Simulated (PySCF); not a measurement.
**Atomic calculation for Lu³⁺**

- system: Lu³⁺, configuration 1s2 2s2 2p6 3s2 3p6 3d10 4s2 4p6 4d10 4f14 5s2 5p6, multiplicity 1.
- method: unrestricted PBE0, x2c-TZVPPall, spin-free X2C-1e, Gaussian nucleus (PySCF)

**The input**
```python
from pyscf import gto, scf, dft, mp, cc
import basis_set_exchange as bse
mol = gto.M(atom="Lu 0 0 0", charge=3, spin=0, symmetry="D2h",
            basis=gto.basis.parse(bse.get_basis("x2c-TZVPPall", elements=["Lu"], fmt="nwchem")),
            nucmod="G")
mf = dft.UKS(mol, xc="PBE0").sfx2c1e()
mf.irrep_nelec = {'Ag': (9, 9), 'B1g': (2, 2), 'B2g': (2, 2), 'B3g': (2, 2), 'Au': (1, 1), 'B1u': (6, 6), 'B2u': (6, 6), 'B3u': (6, 6)}
mf.kernel()
```

The script is an equivalent of what the driver set up; the driver started from orbitals of its own, so the log can be shorter than this script's would be, and it computed the properties (radii, ⟨L²⟩, response) afterwards. It held the occupations shell by shell, which the script's counts by irreducible representation don't always enforce.

Hardware: 1 CPU thread, shared host.

**Log (extracts)**
```
damping factor = 0
level_shift factor = 0
DIIS = <class 'pyscf.scf.diis.CDIIS'>
diis_start_cycle = 1
diis_space = 10
diis_damp = 0
SCF conv_tol = 1e-09
SCF conv_tol_grad = None
number electrons alpha = 34  beta = 34
XC functionals = PBE0
    C. Adamo and V. Barone.,  J. Chem. Phys. 110, 6158 (1999)
    M. Ernzerhof and G. E. Scuseria.,  J. Chem. Phys. 110, 5029 (1999)
cycle= 1 E= -14561.735041315  delta_E= -0.0172  |g|= 0.251  |ddm|= 0.248
cycle= 2 E= -14561.7319237453  delta_E= 0.00312  |g|=  0.3  |ddm|= 0.261
cycle= 3 E= -14561.7422659421  delta_E= -0.0103  |g|= 0.00125  |ddm|= 0.135
cycle= 4 E= -14561.7422660834  delta_E= -1.41e-07  |g|= 0.000992  |ddm|= 0.00107
cycle= 5 E= -14561.7422662095  delta_E= -1.26e-07  |g|= 1.9e-05  |ddm|= 0.000552
cycle= 6 E= -14561.7422662095  delta_E= -2.91e-11  |g|= 1.1e-07  |ddm|= 8.39e-06
converged SCF energy = -14561.7422662095  <S^2> = -1.4210855e-14  2S+1 = 1
```

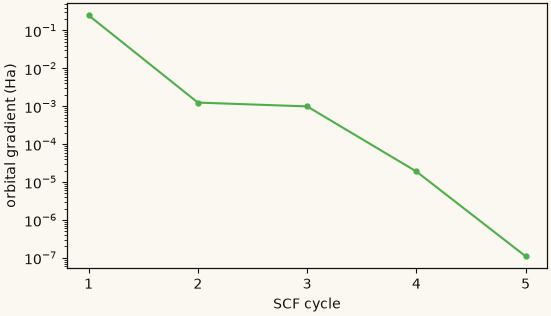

Fig. 1: Convergence: orbital gradient against the SCF cycle. The residual falls at every step. It goes from 0.25 to 1.1×10⁻⁷ in 5 steps.

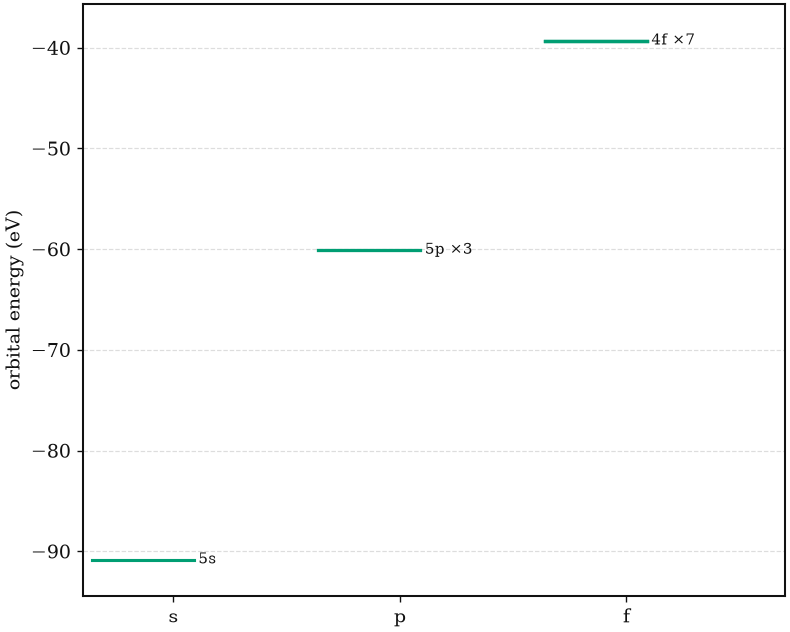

Fig. 2: Orbital energies of the mean field, from the top down to −90.8 eV, by angular momentum; ×n counts the orbitals under one label. The highest filled orbital is 4f at −39.3 eV, the lowest empty one d at −23.4 eV.

**Summary**

- outcome: converged
- total energy: −14561.7423 hartree
- SCF iterations: 6
- CPU time: 5.5 s (integrals apart)
